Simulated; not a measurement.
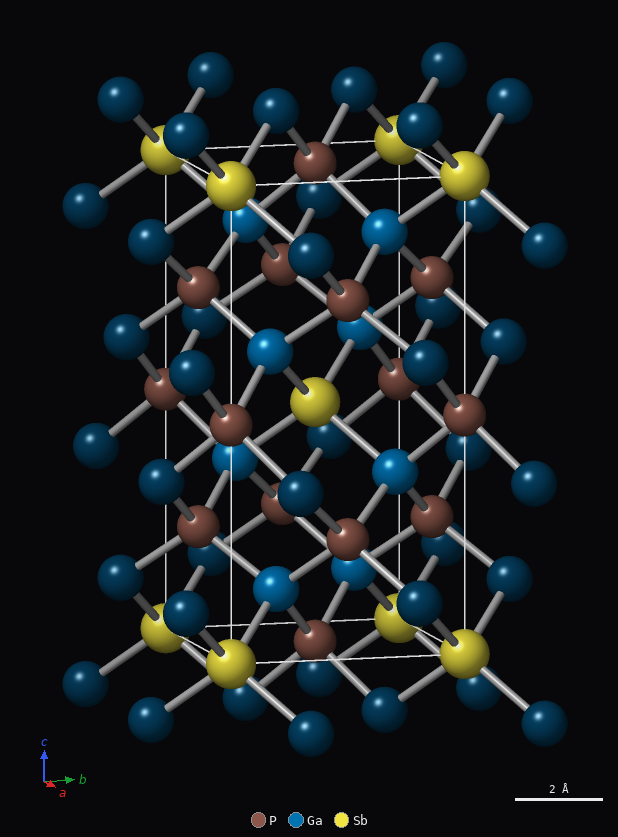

We look at a ball-and-stick model of the crystal slightly off an axis. The frame is the conventional unit cell; atoms at its boundary are shown with their periodic copies. Every bond is drawn to its end, so some atoms lie outside the box, in fainter colours.

Ga4SbP3, space group I-42m (No. 121), a = 5.622 Å, b = 5.622 Å, c = 11.213 Å, α = 90.00°, β = 90.00°, γ = 90.00°. The structure was taken from a structure type filled with these elements by a generator (whether the compound takes this form wasn't checked). Earlier steps of the study may have refined or changed the cell and positions. An electronic-structure calculation with the program was run on it.

This one geometry was computed with an electronic-structure code (DFT, plane waves, PAW) at five levels of theory: HSE06, r2SCAN, PBE, PBE with spin-orbit coupling and PBE0. It was relaxed beforehand with r2SCAN.

> Which level gives the highest pressure at this volume, and what does that say about its equilibrium volume?

Highest: PBE (2.3 GPa) and PBE with spin-orbit coupling (2.3 GPa), which points to the largest equilibrium volume. Lowest, with the smallest volume: HSE06 (0.4 GPa), r2SCAN (0.0 GPa) and PBE0 (0.2 GPa). Levels within 0.5 GPa of each other can't be told apart.

> How does the band gap change with the level of theory?

PBE with spin-orbit coupling: a gap of 0.80 eV, direct; PBE: a gap of 0.89 eV, direct; r2SCAN: a gap of 1.25 eV, direct; HSE06: a gap of 1.61 eV, direct; PBE0: a gap of 2.24 eV, direct.

> Collect the results in a table.

| level | cutoff (eV) | k-mesh of the run's cell | gap (eV) | pressure (GPa) |
| --- | --- | --- | --- | --- |
| HSE06 | 420 | 4×4×4 | 1.61 | 0.4 |
| r2SCAN | 500 | 6×6×6 | 1.25 | 0.0 |
| PBE | 420 | 6×6×6 | 0.89 | 2.3 |
| PBE with spin-orbit coupling | 420 | 6×6×6 | 0.80 | 2.3 |
| PBE0 | 420 | 4×4×4 | 2.24 | 0.2 |

Gaps are taken on the k-mesh, the band path or extra points of each run.

Timing: 5 timed runs behind this (inputs of 8 atoms) took 22 s to 1.7 min of wall time each (median 26 s), on 2 threads of AMD EPYC 7R13 (Zen 3), plus one NVIDIA H100 GPU for 3 of the runs. Of these: PBE band structure, 22 s on 2 threads; r2SCAN single point, 26 s on 2 threads; PBE0 single point, 83 s on one NVIDIA H100 GPU, with 2 threads; HSE06 single point, 1.7 min on one NVIDIA H100 GPU, with 2 threads. This isn't a like-for-like benchmark. The hosts were shared with other jobs. The program was a development build.
